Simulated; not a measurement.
# MoSeS monolayer, Janus: optical mode 1 E against strain, fitted and tested on a withheld row

System: MoSeS monolayer, Janus, 1 Mo, 1 S and 1 Se in the cell. From the study “MoSeS monolayer, Janus: modes against biaxial strain in the plane of the sheet”.

Method: DFT PBEsol, scalar-relativistic, plane waves, PAW; PAW set soft_1. Settings shared by all rows: cutoff 420 eV. These are harmonic frequencies at zero temperature: anharmonic shifts, linewidths and thermal expansion are left out. The starting cell was built on a prototype and not taken from a measurement. The PAW files were made for PBE; the program adapts parts of them to the functional of the run, but their partial waves stay those of PBE, an approximation that was not tested in this session. Only the zone centre was solved, so an instability at another wavevector cannot show here. In a sheet the LO-TO splitting vanishes at the zone centre, so no such term is missing here.

Optical modes are counted from below at rest and tracked from member to member by their patterns, and modes that stay within 0.3 cm⁻¹ of each other stand once; labels, where given, are those at rest; the cell is clamped and the atoms are relaxed.

The table, with one value held back:

```
strain (%)  optical mode 1 E (cm⁻¹)
        -3                   209.40
        -2                   208.91
        -1                   208.11
         0                   207.01
         1                   205.62
         2                   203.94
         3                   201.99
         4                   199.78
         5                        ?
```

What optical mode 1 E should the row at strain = 5 % hold? Fit a suitable law to the other rows.

**Law.** A mode that keeps its pattern shifts smoothly with strain, linearly at first; a cubic holds the slope and its change. In symbols, ω = c0 + c1 x + c2 x² + c3 x³, x in %, with optical mode 1 E in cm⁻¹.

**Fit.** Least squares on 8 rows gives c0 = 207.01, c1 = -1.2487, c2 = -0.14604 and c3 = 0.0015657.

```
strain (%)  computed      fit  computed − fit
        -3    209.40  209.399           0.001
        -2    208.91  208.911          -0.001
        -1    208.11  208.111          -0.001
         0    207.01  207.010           0.000
         1    205.62  205.617           0.003
         2    203.94  203.941          -0.001
         3    201.99  201.992          -0.002
         4    199.78  199.779           0.001
```

At zero strain the mode shifts by -1.25 cm⁻¹, or -0.603 %, for each percent of strain.

**Prediction.** At strain = 5 % the law predicts 197.311 cm⁻¹. The computed value is 197.31 cm⁻¹, within one unit of its last digit of the prediction. The row lies beyond the fitted rows, so this is an extrapolation. The miss is of the size of the rounding of the printed values.

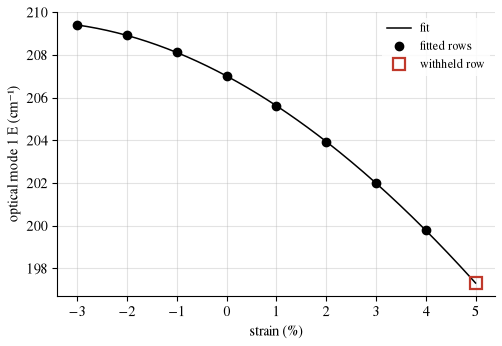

The rows, the fitted law and the withheld row.

Measured cost of this study's runs, whether or not they are used above (PBEsol, MoSeS, 3 atoms, cutoff 420 eV), all on 4 threads of Arm Neoverse V1, shared host:

| run | k-mesh | runs | wall time |
| --- | --- | --- | --- |
| cell relaxation | 9×9×1 | 1 | 19 s |
| cell relaxation | 12×12×1 | 2 | 10 to 17 s each |
| DFPT phonons | 12×12×1 | 9 | 63 to 73 s each |
| relaxation of atoms | 12×12×1 | 8 | 17 to 20 s each |

[Logs are printed without paths, hosts, clocks, repeated set-up lines and the standing remarks that a program may print on its own settings, such as how far it seeks lower states.]

[Hosts, paths, dates, database ids (printed as entryN), source tags and the programs' standing remarks are cut or masked in the printed files.]
